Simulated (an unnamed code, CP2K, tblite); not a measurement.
**Running wurtzite SiC, size series (36 atoms) with CP2K**

How do the settings of CP2K change the result for wurtzite SiC, size series (36 atoms)? A plane-wave run serves as the yardstick.

Program: CP2K 2026.2. Level of theory: the method is named at each step. Results are calculated unless marked as measured.

### Step 1. Set-up

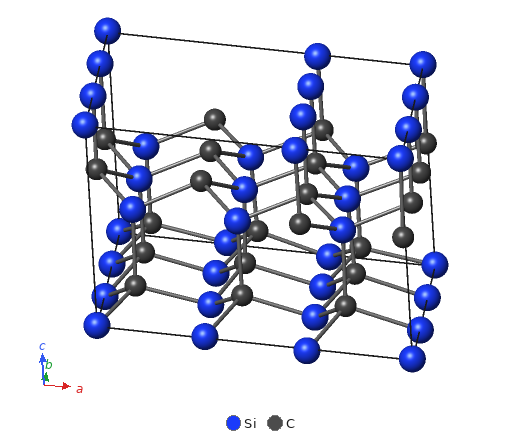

The cell as given, slightly off an axis (silicon blue, carbon dark grey). Bonds to atoms that aren't drawn are left out. Some periodic images of atoms are drawn too.

The yardstick, on the same geometry:

| Quantity | Value |
| --- | --- |
| method | Kohn-Sham DFT, PBE, PAW, plane waves (unnamed code); cutoff 420 eV, Γ point, fermi-dirac smearing of 0.05 eV; PAW set soft_2 |
| r.m.s. force component | 0.7988 eV/Å |
| longest force | 2.096 eV/Å |
| pressure | 4.673 GPa |
| gap (highest filled to lowest empty level) | 2.143 eV |
| SCF cycles | 7 |
| time | 1.4 s on 4 threads of Arm Neoverse V2, shared host |
| CPU time | 4.7 s |

### Step 2. PBE, DZVP-MOLOPT-SR, 450/50 Ry, diagonalisation

Method: Kohn-Sham DFT, PBE, GTH-PBE pseudopotentials, Gaussian and plane waves, DZVP-MOLOPT-SR-GTH, diagonalisation.

File input.inp:

```
&GLOBAL
  PROJECT cell
  RUN_TYPE ENERGY_FORCE
  PRINT_LEVEL LOW
&END GLOBAL
&FORCE_EVAL
  METHOD QS
  STRESS_TENSOR ANALYTICAL
  &DFT
    BASIS_SET_FILE_NAME BASIS_MOLOPT
    POTENTIAL_FILE_NAME GTH_POTENTIALS
    &MGRID
      CUTOFF 450
      REL_CUTOFF 50
    &END MGRID
    &QS
      EPS_DEFAULT 1.0E-12
    &END QS
    &SCF
      SCF_GUESS ATOMIC
      EPS_SCF 1.0E-06
      MAX_SCF 200
      ADDED_MOS 14
      &DIAGONALIZATION
        ALGORITHM STANDARD
      &END DIAGONALIZATION
      &SMEAR ON
        METHOD FERMI_DIRAC
        ELECTRONIC_TEMPERATURE [K] 580
      &END SMEAR
      &MIXING
        METHOD BROYDEN_MIXING
        ALPHA 0.3
        NBROYDEN 8
      &END MIXING
      &PRINT
        &RESTART OFF
        &END RESTART
      &END PRINT
    &END SCF
    &XC
      &XC_FUNCTIONAL PBE
      &END XC_FUNCTIONAL
    &END XC
    &PRINT
      &MULLIKEN ON
      &END MULLIKEN
      &HIRSHFELD ON
        SHAPE_FUNCTION DENSITY
      &END HIRSHFELD
      &MO ON
        EIGENVALUES T
        OCCUPATION_NUMBERS T
        MO_INDEX_RANGE 61 84
        &EACH
          QS_SCF 0
        &END EACH
        ADD_LAST NUMERIC
      &END MO
    &END PRINT
  &END DFT
  &SUBSYS
    &CELL
      A 9.22800 0.00000 0.00000
      B -4.61400 7.99168 0.00000
      C 0.00000 0.00000 5.04800
    &END CELL
    &COORD
      Si 9.21753 0.01143 0.02792
      C 0.00600 1.75529 0.60596
      Si 0.04799 1.76840 2.52718
      C 4.56911 7.97098 3.09760
      Si -1.52525 2.65556 5.02251
      C -1.52133 4.44993 0.64710
      Si -1.48986 4.38759 2.52092
      C 7.66727 2.67434 3.17272
      Si 6.13297 5.34635 5.04013
      C -3.08271 7.11931 0.59496
      Si -3.10661 7.13146 2.51915
      C -3.06591 5.31463 3.14965
      Si -1.45198 7.98425 0.04114
      C 3.07583 1.83705 0.62459
      Si 3.09424 1.79429 2.50916
      C -1.57873 7.93590 3.13976
      Si 1.57517 2.65731 0.05250
      C 1.46827 4.40453 0.66442
      Si 1.58062 4.40382 2.52496
      C 1.54348 2.60113 3.17731
      Si -0.03548 5.32925 0.04573
      C 0.03599 7.12155 0.67921
      Si -0.04111 7.13377 2.53142
      C 0.00900 5.33868 3.12481
      Si 1.53854 7.96794 5.00948
      C 6.15217 1.76640 0.65266
      Si 6.17658 1.79637 2.56595
      C 6.14423 0.01622 3.14400
      Si 4.60883 2.67721 0.00752
      C 4.63712 4.47190 0.67002
      Si 4.58239 4.42252 2.56307
      C 4.61511 2.63965 3.12168
      Si 3.10619 5.29041 5.04548
      C 3.07343 7.07032 0.55361
      Si 3.04219 7.12906 2.53329
      C 3.10891 5.29369 3.10821
    &END COORD
    &KIND Si
      BASIS_SET DZVP-MOLOPT-SR-GTH-q4
      POTENTIAL GTH-PBE-q4
    &END KIND
    &KIND C
      BASIS_SET DZVP-MOLOPT-SR-GTH-q4
      POTENTIAL GTH-PBE-q4
    &END KIND
  &END SUBSYS
  &PRINT
    &FORCES ON
    &END FORCES
    &STRESS_TENSOR ON
    &END STRESS_TENSOR
  &END PRINT
&END FORCE_EVAL
```

The run is started by

```console
$ OMP_NUM_THREADS=2 cp2k.psmp -i input.inp > output.txt
```

Numbers of over 12 decimals in the logs are rounded to 6 here.

The program printed:

```text
CP2K| version string:                                       CP2K version 2026.2
 CP2K| Input file name                                                 input.inp
 GLOBAL| Basis set file name                                        BASIS_MOLOPT
 GLOBAL| Potential file name                                      GTH_POTENTIALS
 GLOBAL| Run type                                                   ENERGY_FORCE
 GLOBAL| Total number of message passing processes                             1
 GLOBAL| Number of threads for this process                                    2
 TOTAL NUMBERS AND MAXIMUM NUMBERS
  Total number of            - Atomic kinds:                                   2
                             - Atoms:                                         36
                             - Shell sets:                                    36
                             - Shells:                                       180
                             - Primitive Cartesian functions:                162
                             - Cartesian basis functions:                    504
                             - Spherical basis functions:                    468
  Maximum angular momentum of- Orbital basis functions:                        2
                             - Local part of the GTH pseudopotential:          2
                             - Non-local part of the GTH pseudopotential:      2
 SCF PARAMETERS         Density guess:                                    ATOMIC
                        max_scf:                                             200
                        eps_scf:                                        1.00E-06
                        added MOs                                        14    0
                        Mixing method:                            BROYDEN_MIXING
                                                charge density mixing in g-space
                        Smear method:                                FERMI_DIRAC
                        Electronic temperature [K]:                        580.0
                        Electronic temperature [a.u.]:                  1.84E-03
                        Accuracy threshold:                             1.00E-10
 Extrapolation method: initial_guess
 Number of electrons:                                                        144
 Number of occupied orbitals:                                                 72
 Number of molecular orbitals:                                                86
 Number of orbital functions:                                                468
 Number of independent orbital functions:                                    468
 SCF WAVEFUNCTION OPTIMIZATION
  Step     Update method      Convergence         Total energy    Change
     1 NoMix/Diag. 0.30E+00     1.46859456      -175.5216646650 -1.76E+02
     2 Broy./Diag. 0.30E+00     0.11461918      -166.7935864714  8.73E+00
     3 Broy./Diag. 0.30E+00     0.06814889      -172.1334217206 -5.34E+00
     4 Broy./Diag. 0.30E+00     0.00696680      -173.7014900241 -1.57E+00
[...]
12 Broy./Diag. 0.30E+00     0.00000126      -173.5614272215 -1.14E-04
    13 Broy./Diag. 0.30E+00     0.00000041      -173.5614621075 -3.49E-05
  *** SCF run converged in    13 steps ***
  Electronic density on regular grids:       -143.9999999999        0.0000000001
  Core density on regular grids:              143.9999999998       -0.0000000002
  Total charge density on r-space grids:       -0.0000000001
  Total charge density g-space grids:          -0.0000000001
  Overlap energy of the core charge distribution:               6.33659e-08
  Self energy of the core charge distribution:               -424.674006
  Core Hamiltonian energy:                                    116.705786
  Hartree energy:                                             189.414320
  Exchange-correlation energy:                                -55.007562
  Electronic entropic energy:                                  -6.693e-11
  Fermi energy:                                                 0.344916
  Total energy:                                              -173.561462
  Total energy (extrapolated to T->0):                       -173.561462
 MO| EIGENVALUES AND OCCUPATION NUMBERS
 MO|
 MO|  Index      Eigenvalue [a.u.]        Eigenvalue [eV]             Occupation
 MO|     61               0.243221               6.618392               2.000000
 MO|     62               0.250189               6.807984               2.000000
 MO|     63               0.253951               6.910347               2.000000
[...]
MO|     83               0.484632              13.187506               0.000000
 MO|     84               0.485291              13.205434               0.000000
 MO| Sum:                                                             144.000000
 MO| E(Fermi):            0.344916 a.u.          9.385632 eV
 !-----------------------------------------------------------------------------!
                     Mulliken Population Analysis
 #  Atom  Element  Kind  Atomic population                           Net charge
       1     Si       1          3.574227                              0.425773
       2     C        2          4.429562                             -0.429562
       3     Si       1          3.567888                              0.432112
[...]
35     Si       1          3.555313                              0.444687
      36     C        2          4.436395                             -0.436395
 # Total charge                            144.000000                  0.000000
 !-----------------------------------------------------------------------------!
 !-----------------------------------------------------------------------------!
                           Hirshfeld Charges
  #Atom  Element  Kind  Ref Charge     Population                    Net charge
      1       Si     1       4.000          3.690                         0.310
      2       C      2       4.000          4.313                        -0.313
      3       Si     1       4.000          3.681                         0.319
[...]
35       Si     1       4.000          3.674                         0.326
     36       C      2       4.000          4.312                        -0.312
  Total Charge                                                           -0.000
 !-----------------------------------------------------------------------------!
 ENERGY| Total FORCE_EVAL ( QS ) energy [hartree]           -173.561473
 FORCES| Atomic forces [hartree/bohr]
 FORCES|   Atom     x               y               z               |f|
 FORCES|      1  4.63380268E-03 -1.18104415E-02 -1.32159149E-02   1.83199089E-02
 FORCES|      2 -5.84604577E-05  1.32728989E-02  9.82423525E-04   1.33093358E-02
 FORCES|      3 -2.99030907E-02 -6.29538938E-03  5.86024722E-03   3.11154183E-02
[...]
FORCES|     35  4.01173746E-03 -2.09771354E-02 -1.04579382E-02   2.37803011E-02
 FORCES|     36 -2.56771185E-02  1.29979177E-02  1.08355223E-02   3.07517287E-02
 FORCES| Sum     1.92561381E-05 -3.59601359E-05  6.71322996E-05
 FORCES| Total atomic force                                       7.85536497E-05
 STRESS| Analytical stress tensor [bar]
 STRESS|                        x                   y                   z
 STRESS|      x        1.25202545449E+05   5.18712903603E+01   4.30094295508E+03
 STRESS|      y        5.18712903603E+01   9.95474266337E+04   1.80595671604E+03
 STRESS|      z        4.30094295508E+03   1.80595671604E+03  -1.12338855456E+05
 STRESS| 1/3 Trace                                             3.74703722088E+04
```

Banners, paths, timers and routine set-up lines are dropped from the logs unmarked, and long logs keep their key lines alone; longer cuts are marked.

Against the reference:

```yaml
r_m_s_force_component: 0.8036 eV/Å
r_m_s_difference_of_force_components: 13.36 meV/Å
longest_difference_of_force_vectors: 37.69 meV/Å
force_difference_over_r_m_s_force: 1.672 %
slope_of_forces_against_the_reference_s: 1.006
correlation_of_force_components: 0.9999
spacing_of_highest_filled_and_lowest_empty_level: 2.2 eV
gap_difference: 0.0566 eV
pressure: 3.747 GPa
pressure_difference: -0.9258 GPa
```

Length of the force difference by element (eV/Å):

```tsv
element	atoms	mean	most
C	18	0.020	0.032
Si	18	0.022	0.038
```

Levels nearest the highest filled one (eV from it): -1.65, -1.46, -1.36, -1.10, -1.06, -0.95, -0.88, -0.85, -0.82, -0.08, -0.02, 0.00, 2.20, 2.34, 3.15, 3.27, 3.36, 3.41, 3.44, 3.47, 4.74, 4.84, 4.92, 4.93.

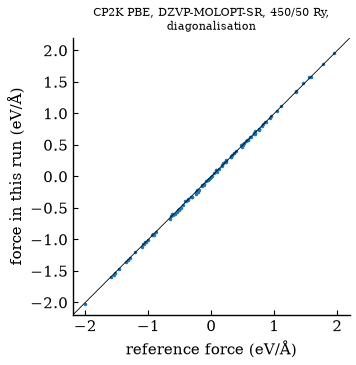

Force components against those of the reference; the line marks equality.

Local excerpt of 9 atoms (numbers count through the whole input) about Si13, which bears the longest force; x, y, z are measured from there.

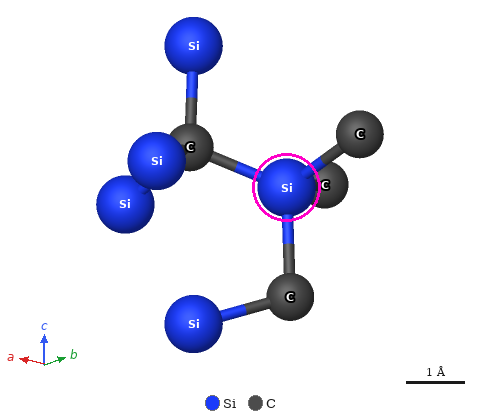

The atoms of the table, within 3.0 Å (arrows a, b, c point along x, y, z); some may hide others; the central atom is ringed.

```tsv
atom	x	y	z	distance (Å)	bonds	Hirshfeld charge (e)	Fx	Fy	Fz (eV/Å)
Si13	0.00	0.00	0.00	0.00	4	0.33	-2.03	0.58	-0.24
C22	1.49	-0.86	0.64	1.83	4	-0.32	-0.07	-0.36	-1.36
C10	-1.63	-0.86	0.55	1.93	4	-0.31	0.75	0.23	0.10
C14	-0.09	1.84	0.58	1.94	4	-0.32	0.93	-1.46	-0.14
C16	-0.13	-0.05	-1.95	1.95	4	-0.31	0.72	1.78	-0.06
Si23	1.41	-0.85	2.49	2.99	4	0.31	0.81	-0.93	0.73
Si25	2.99	-0.02	-0.08	2.99	4	0.31	0.37	0.57	1.36
Si21	1.42	-2.65	0.00	3.01	4	0.31	0.69	0.07	-0.33
Si23	1.41	-0.85	-2.56	3.04	4	0.31	0.81	-0.93	0.73
```

Forces lie 1.7 % from the reference's.

### Step 3. PBE, DZVP-MOLOPT-SR, 630/50 Ry, diagonalisation

Method: Kohn-Sham DFT, PBE, GTH-PBE pseudopotentials, Gaussian and plane waves, DZVP-MOLOPT-SR-GTH, diagonalisation.

Changes to input.inp since step 2:

```diff
@@ -12,4 +12,5 @@
     &MGRID
-      CUTOFF 450
+      CUTOFF 630
       REL_CUTOFF 50
+      NGRIDS 5
     &END MGRID
```

The program printed:

```text
CP2K| version string:                                       CP2K version 2026.2
 CP2K| Input file name                                                 input.inp
 GLOBAL| Basis set file name                                        BASIS_MOLOPT
 GLOBAL| Potential file name                                      GTH_POTENTIALS
[... lines left out ...]
 Number of electrons:                                                        144
[... lines left out ...]
  Step     Update method    Convergence         Total energy    Change
[... lines left out ...]
  *** SCF run converged in    13 steps ***
[... lines left out ...]
  Fermi energy:                                                 0.344916
  Total energy:                                              -173.561459
  Total energy (extrapolated to T->0):                       -173.561459
[... lines left out ...]
 MO| E(Fermi):            0.344916 a.u.          9.385632 eV
[... lines left out ...]
 ENERGY| Total FORCE_EVAL ( QS ) energy [hartree]           -173.561470
[... lines left out ...]
 FORCES|      1  4.63370130E-03 -1.18104960E-02 -1.32160166E-02   1.83199918E-02
 FORCES|      2 -6.06353295E-05  1.32921662E-02  9.89248060E-04   1.33290649E-02
 FORCES|      3 -2.99032186E-02 -6.29537239E-03  5.86025601E-03   3.11155394E-02
[...]
FORCES|     35  4.01173606E-03 -2.09769574E-02 -1.04580639E-02   2.37801991E-02
 FORCES|     36 -2.56781686E-02  1.29839441E-02  1.08204853E-02   3.07414061E-02
 FORCES| Sum    -2.39411164E-07  1.79333829E-07  1.12232415E-05
 FORCES| Total atomic force                                       1.12272271E-05
 STRESS| Analytical stress tensor [bar]
 STRESS|                        x                   y                   z
 STRESS|      x        1.25202733014E+05   5.29769152011E+01   4.30085942597E+03
 STRESS|      y        5.29769152011E+01   9.95476641295E+04   1.80590806515E+03
 STRESS|      z        4.30085942597E+03   1.80590806515E+03  -1.12339691451E+05
 STRESS| 1/3 Trace                                             3.74702352309E+04
```

Against the reference:

```
r.m.s. force component                           : 0.8037 eV/Å
r.m.s. difference of force components            : 13.39 meV/Å
longest difference of force vectors              : 37.69 meV/Å
force difference over r.m.s. force               : 1.676 %
slope of forces against the reference's          : 1.006
correlation of force components                  : 0.9999
gap (highest filled to lowest empty level) : 2.2 eV
gap difference                                   : 0.0566 eV
pressure                                         : 3.747 GPa
pressure difference                              : -0.9258 GPa
energy less the same-level run's                 : 0.0023 meV/atom
r.m.s. force difference from the same-level run  : 0.357 meV/Å
```

Against the first run (1.7 %), the force difference from the reference is 1.7 %: the change moves forces by 0.36 meV/Å r.m.s., so most of the difference comes from elsewhere.

### Step 4. PBE, SZV-MOLOPT-SR, 450/50 Ry, diagonalisation

Method: Kohn-Sham DFT, PBE, GTH-PBE pseudopotentials, Gaussian and plane waves, SZV-MOLOPT-SR-GTH, diagonalisation.

Changes to input.inp since step 3:

```diff
@@ -12,5 +12,4 @@
     &MGRID
-      CUTOFF 630
+      CUTOFF 450
       REL_CUTOFF 50
-      NGRIDS 5
     &END MGRID
@@ -72,3 +71,3 @@
     &KIND Si
-      BASIS_SET DZVP-MOLOPT-SR-GTH-q4
+      BASIS_SET SZV-MOLOPT-SR-GTH-q4
       POTENTIAL GTH-PBE-q4
@@ -76,3 +75,3 @@
     &KIND C
-      BASIS_SET DZVP-MOLOPT-SR-GTH-q4
+      BASIS_SET SZV-MOLOPT-SR-GTH-q4
       POTENTIAL GTH-PBE-q4
```

The run is started by

```console
$ OMP_NUM_THREADS=1 cp2k.psmp -i input.inp > output.txt
```

The program printed:

```text
CP2K| version string:                                       CP2K version 2026.2
 CP2K| Input file name                                                 input.inp
 GLOBAL| Basis set file name                                        BASIS_MOLOPT
 GLOBAL| Potential file name                                      GTH_POTENTIALS
 GLOBAL| Run type                                                   ENERGY_FORCE
 GLOBAL| Total number of message passing processes                             1
 GLOBAL| Number of threads for this process                                    1
[... lines left out ...]
                        Smear method:                                FERMI_DIRAC
[... lines left out ...]
 Number of electrons:                                                        144
[... lines left out ...]
  Step     Update method    Convergence         Total energy    Change
[... lines left out ...]
  *** SCF run converged in    13 steps ***
[... lines left out ...]
  Fermi energy:                                                 0.524867
  Total energy:                                              -171.729756
  Total energy (extrapolated to T->0):                       -171.729756
[... lines left out ...]
 MO| E(Fermi):            0.524867 a.u.         14.282359 eV
[... lines left out ...]
     36       C      2       4.000          4.307                        -0.307
  Total Charge                                                           -0.000
 !-----------------------------------------------------------------------------!
 ENERGY| Total FORCE_EVAL ( QS ) energy [hartree]           -171.729752
 FORCES| Atomic forces [hartree/bohr]
 FORCES|   Atom     x               y               z               |f|
 FORCES|      1  5.77274384E-03 -1.48031487E-02 -2.68237528E-02   3.11764574E-02
 FORCES|      2  1.18848879E-03  1.90615201E-02  4.00656246E-03   1.95142665E-02
 FORCES|      3 -4.50288084E-02 -3.95519446E-03  7.15306341E-03   4.57646530E-02
[...]
FORCES|     35  1.42477332E-03 -3.32315426E-02 -1.86673830E-02   3.81423202E-02
 FORCES|     36 -3.01228236E-02  2.10390974E-02  1.56169609E-02   3.99238974E-02
 FORCES| Sum     4.79328634E-06 -6.09009004E-06  5.97358781E-05
 FORCES| Total atomic force                                       6.02365331E-05
 STRESS| Analytical stress tensor [bar]
 STRESS|                        x                   y                   z
 STRESS|      x        3.46830494472E+05   1.98448225567E+02   8.01170274416E+03
 STRESS|      y        1.98448225567E+02   3.06399918432E+05   3.53592107385E+03
 STRESS|      z        8.01170274416E+03   3.53592107385E+03   1.46344779056E+04
 STRESS| 1/3 Trace                                             2.22621630270E+05
```

Against the reference:

```
r.m.s. force component                           : 1.091 eV/Å
r.m.s. difference of force components            : 327.1 meV/Å
longest difference of force vectors              : 1028 meV/Å
force difference over r.m.s. force               : 40.95 %
slope of forces against the reference's          : 1.349
correlation of force components                  : 0.9875
gap (highest filled to lowest empty level) : 5.843 eV
gap difference                                   : 3.7 eV
pressure                                         : 22.26 GPa
pressure difference                              : 17.59 GPa
```

This is a coarse setting, run to see what it loses.

Against the first run (1.7 %), the force difference from the reference is 41 %, with 144 basis functions against 468: the smaller basis costs accuracy.

(Continued in part 2 of 5.)

[Also dropped from logs without a mark: logging warnings of Python, and SIESTA's first energy breakdown and zero terms.]

[Logs are printed without paths, hosts, clocks, repeated set-up lines and the standing remarks that a program may print on its own settings, such as how far it seeks lower states.]

[Hosts, paths, dates, database ids (printed as entryN), source tags and the programs' standing remarks are cut or masked in the printed files.]
